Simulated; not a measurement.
# Layer-resolved density of states of tetragonal PbO bilayer

The density of states of tetragonal PbO bilayer, projected onto the atoms of each layer (PBE-D3(BJ), 12 × 12 k-points in the plane). Symbols along the top name the layers, the dashed line is the valence edge. The brightest or darkest 1 % of values share one colour.

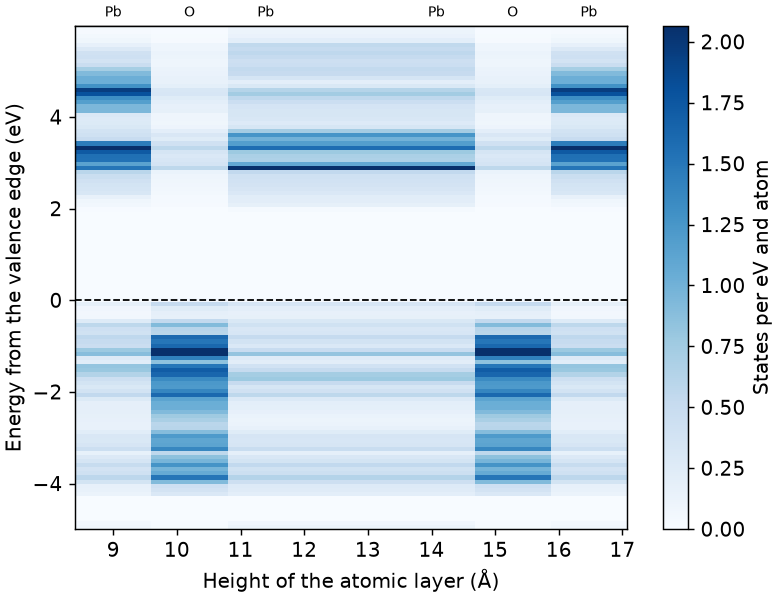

On this mesh of k-points the gap is 2.01 eV, and no layer has states in it. In the top 1 eV of the valence band the O layers at 10.2 and 15.3 Å have the most states per atom (0.72 per eV), in the lowest 1 eV of the conduction band the Pb layers at 11.4 and 14.1 Å (0.54). Spin–orbit coupling is left out. The sheet is a model: the run doesn't tell whether it can be made.

Unless a measurement is named, the values are calculated.

Measured cost: 35 s on 4 threads of Intel Xeon 6975P-C (Granite Rapids), shared host (SCF, bands and DOS, PBE-D3(BJ), PbO, 8 atoms, k-mesh 12×12×1, cutoff 420 eV).
